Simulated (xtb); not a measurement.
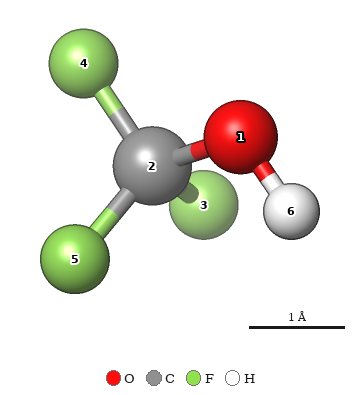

*The structure (ball-and-stick view, seen at a tilt; atoms are numbered from 1 in the order of the input).*

Bond lengths as drawn: C–F 1.32 to 1.34 Å, C–O 1.34 Å and H–O 0.96 Å.

CHF₃O: energy and gradient calculation

- system: CHF₃O, SMILES OC(F)(F)F
- method: GFN1-xTB (xtb 6.7.1)

The geometry comes from this level: PBE0-D4/def2-TZVP.

### Input file (geom.xyz)
```
6

O     -0.27260     0.22770     1.03140
C      0.12520    -0.21330    -0.17060
F     -0.88850    -0.29230    -1.04330
F      0.64860    -1.41560    -0.02380
F      1.04430     0.58770    -0.72660
H     -0.65700     1.10590     0.93300
```

Machine: 1 thread of Intel Xeon (Granite Rapids), 16 GiB of memory available, shared host.

Run as:
```bash
xtb geom.xyz --json --grad --gfn1 > out.txt 2> xtb.err
```

### Log
```
* xtb version 6.7.1
   ID    Z sym.   atoms
    1    8 O      1
    2    6 C      2
    3    9 F      3-5
    4    1 H      6

           -------------------------------------------------
          |                Calculation Setup                |
           -------------------------------------------------

          program call               : xtb geom.xyz --json --grad --gfn1
          coordinate file            : geom.xyz
          omp threads                :                     1

########################################################################
[WARNING] Please study the warnings concerning your input carefully
-1- prog_main_parseArguments: The use of '--gfn1' is discouraged, please use '--gfn 1' next time
########################################################################

           -------------------------------------------------
          |                 G F N 1 - x T B                 |
           -------------------------------------------------

      * Hamiltonian:
        H0-scaling (s, p, d)           1.850000    2.250000    2.000000
        zeta-weighting                 0.000000
      * Dispersion:
        s8                             2.400000
        a1                             0.630000
        a2                             5.000000
        s9                             0.000000
      * Repulsion:
        kExp                           1.500000
        rExp                           1.000000
      * Coulomb:
        alpha                          2.000000
        third order                    atomic
        anisotropic                    false
      * Halogen bond correction:
        rad-scale                      1.300000
        damping                        0.440000

          ...................................................
          :                      SETUP                      :
          :.................................................:
          :  # basis functions                  22          :
          :  # atomic orbitals                  22          :
          :  # shells                           12          :
          :  # electrons                        32          :
          :  # halogen bonds                     0          :
          :  max. iterations                   250          :
          :  Hamiltonian                  GFN1-xTB          :
          :  restarted?                      false          :
          :  GBSA solvation                  false          :
          :  PC potential                    false          :
          :  electronic temp.          300.0000000     K    :
          :  accuracy                    1.0000000          :
          :  -> integral cutoff          0.2500000E+02      :
          :  -> integral neglect         0.1000000E-07      :
          :  -> SCF convergence          0.1000000E-05 Eh   :
          :  -> wf. convergence          0.2000000E-04 e    :
          :  Broyden damping             0.4000000          :
          :  net charge                          0          :
          :  unpaired electrons                  0          :
          ...................................................

 iter      E             dE          RMSdq      gap      omega  full diag
   1    -22.7037632 -0.227038E+02  0.684E+00   11.83       0.0  T
   2    -22.8534211 -0.149658E+00  0.361E+00   11.41       1.0  T
   3    -22.8570849 -0.366378E-02  0.190E+00   11.32       1.0  T
   4    -22.8579658 -0.880914E-03  0.154E-01   11.19       1.0  T
   5    -22.8581082 -0.142325E-03  0.616E-02   11.23       1.0  T
   6    -22.8581411 -0.329141E-04  0.160E-02   11.23       2.5  T
   7    -22.8581433 -0.221701E-05  0.169E-03   11.23      24.2  T
   8    -22.8581433 -0.249447E-07  0.157E-04   11.23     259.9  T
   9    -22.8581433 -0.123059E-09  0.796E-05   11.23     513.1  T

   *** convergence criteria satisfied after 9 iterations ***

         #    Occupation            Energy/Eh            Energy/eV
      -------------------------------------------------------------
         1        2.0000           -0.9340984             -25.4181
       ...           ...                  ...                  ...
        10        2.0000           -0.6062381             -16.4966
        11        2.0000           -0.5956927             -16.2096
        12        2.0000           -0.5817857             -15.8312
        13        2.0000           -0.5813254             -15.8187
        14        2.0000           -0.5811915             -15.8150
        15        2.0000           -0.5805641             -15.7980
        16        2.0000           -0.5753360             -15.6557 (HOMO)
        17                         -0.1625833              -4.4241 (LUMO)
        18                         -0.0380142              -1.0344
        19                          0.0092819               0.2526
        20                          0.0239354               0.6513
        21                          0.1957950               5.3279
        22                          0.3254880               8.8570
      -------------------------------------------------------------
                  HL-Gap            0.4127528 Eh           11.2316 eV
             Fermi-level           -0.3689596 Eh          -10.0399 eV

 SCC (total)                   0 d,  0 h,  0 min,  0.003 sec
 SCC setup                      ...        0 min,  0.000 sec (  1.622%)
 Dispersion                     ...        0 min,  0.000 sec (  0.679%)
 classical contributions        ...        0 min,  0.000 sec (  0.291%)
 integral evaluation            ...        0 min,  0.001 sec ( 25.605%)
 iterations                     ...        0 min,  0.001 sec ( 28.835%)
 molecular gradient             ...        0 min,  0.001 sec ( 41.043%)
 printout                       ...        0 min,  0.000 sec (  1.719%)

         :::::::::::::::::::::::::::::::::::::::::::::::::::::
         ::                     SUMMARY                     ::
         :::::::::::::::::::::::::::::::::::::::::::::::::::::
         :: total energy             -22.798738280316 Eh    ::
         :: gradient norm              0.017274902590 Eh/a0 ::
         :: HOMO-LUMO gap             11.231574041501 eV    ::
         ::.................................................::
         :: SCC energy               -22.858143310553 Eh    ::
         :: -> electrostatic           0.099867838714 Eh    ::
         :: repulsion energy           0.060360112293 Eh    ::
         :: dispersion energy         -0.000955082057 Eh    ::
         :: halogen bond corr.         0.000000000000 Eh    ::
         :: add. restraining           0.000000000000 Eh    ::
         :: total charge               0.000000000000 e     ::
         :::::::::::::::::::::::::::::::::::::::::::::::::::::

           -------------------------------------------------
          |                Property Printout                |
           -------------------------------------------------

    * Orbital Energies and Occupations

         #    Occupation            Energy/Eh            Energy/eV
      -------------------------------------------------------------
         1        2.0000           -0.9340984             -25.4181
       ...           ...                  ...                  ...
         4        2.0000           -0.8750573             -23.8115
         5        2.0000           -0.7424412             -20.2029
         6        2.0000           -0.6985831             -19.0094
         7        2.0000           -0.6813359             -18.5401
         8        2.0000           -0.6797441             -18.4968
         9        2.0000           -0.6290918             -17.1185
        10        2.0000           -0.6062381             -16.4966
        11        2.0000           -0.5956927             -16.2096
        12        2.0000           -0.5817857             -15.8312
        13        2.0000           -0.5813254             -15.8187
        14        2.0000           -0.5811915             -15.8150
        15        2.0000           -0.5805641             -15.7980
        16        2.0000           -0.5753360             -15.6557 (HOMO)
        17                         -0.1625833              -4.4241 (LUMO)
        18                         -0.0380142              -1.0344
        19                          0.0092819               0.2526
        20                          0.0239354               0.6513
        21                          0.1957950               5.3279
        22                          0.3254880               8.8570
      -------------------------------------------------------------
                  HL-Gap            0.4127528 Eh           11.2316 eV
             Fermi-level           -0.3689596 Eh          -10.0399 eV

  Mulliken/CM5 charges         n(s)   n(p)   n(d)
     1O    -0.50683 -0.70364   1.665  4.842  0.000
     2C     0.82337  0.90045   0.922  2.254  0.000
     3F    -0.24660 -0.26548   1.814  5.433  0.000
     4F    -0.21593 -0.23429   1.801  5.415  0.000
     5F    -0.24660 -0.26547   1.814  5.433  0.000
     6H     0.39259  0.56844   0.607  0.000  0.000

Wiberg/Mayer (AO) data.
largest (>0.10) Wiberg bond orders for each atom

 ---------------------------------------------------------------------------
     #   Z sym  total        # sym  WBO       # sym  WBO       # sym  WBO
 ---------------------------------------------------------------------------
     1   8 O    1.997 --     2 C    1.044     6 H    0.833
     2   6 C    3.807 --     1 O    1.044     4 F    0.947     3 F    0.908
                             5 F    0.908
     3   9 F    1.053 --     2 C    0.908
     4   9 F    1.080 --     2 C    0.947
     5   9 F    1.053 --     2 C    0.908
     6   1 H    0.858 --     1 O    0.833
 ---------------------------------------------------------------------------

Topologies differ in total number of bonds
Writing topology from bond orders to xtbtopo.mol

 dipole moment from electron density (au)
     X       Y       Z
  -0.4523   0.9342   0.1605  total (Debye):    2.669

           -------------------------------------------------
          | TOTAL ENERGY              -22.798738280316 Eh   |
          | GRADIENT NORM               0.017274902590 Eh/α |
          | HOMO-LUMO GAP              11.231574041501 eV   |
           -------------------------------------------------

------------------------------------------------------------------------
------------------------------------------------------------------------
 total:
 *  cpu-time:     0 d,  0 h,  0 min,  0.007 sec
 * ratio c/w:     1.000 speedup
 SCF:
 *  cpu-time:     0 d,  0 h,  0 min,  0.003 sec
 * ratio c/w:     1.000 speedup
```

### Standard error
```
normal termination of xtb
```

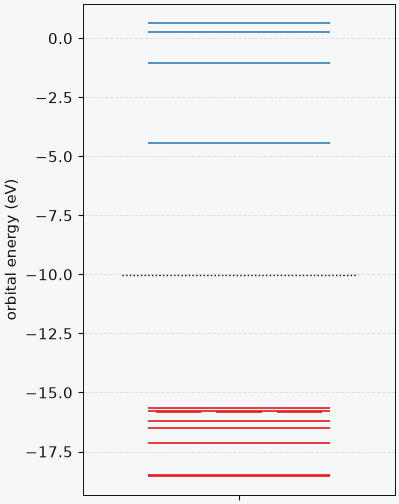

*Orbital energies near the frontier; the dotted line parts filled from empty levels, and levels within 0.02 eV of each other stand side by side.*

Highest filled −15.66 eV, lowest empty −4.42 eV, 11.24 eV apart.

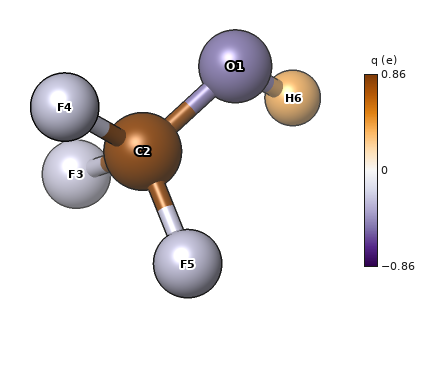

*Mulliken charges, as the colour of each atom (ball-and-stick view, seen at a tilt; atoms are numbered from 1 in the order of the input).*

By element: O −0.51, C +0.82, F −0.25 to −0.22 and H +0.39 e.

### Key numbers

```json
{"quantity": "outcome", "value": "converged"}
{"quantity": "electrons treated", "value": "32"}
{"quantity": "total energy", "value": "−22.798738 hartree"}
{"quantity": "dispersion energy", "value": "−0.000955 hartree"}
{"quantity": "basis functions", "value": "22"}
{"quantity": "largest force", "value": "0.632 eV/Å"}
{"quantity": "HOMO", "value": "−15.66 eV"}
{"quantity": "LUMO", "value": "−4.42 eV"}
{"quantity": "dipole moment", "value": "2.67 D"}
{"quantity": "peak memory", "value": "0.068 GiB"}
```
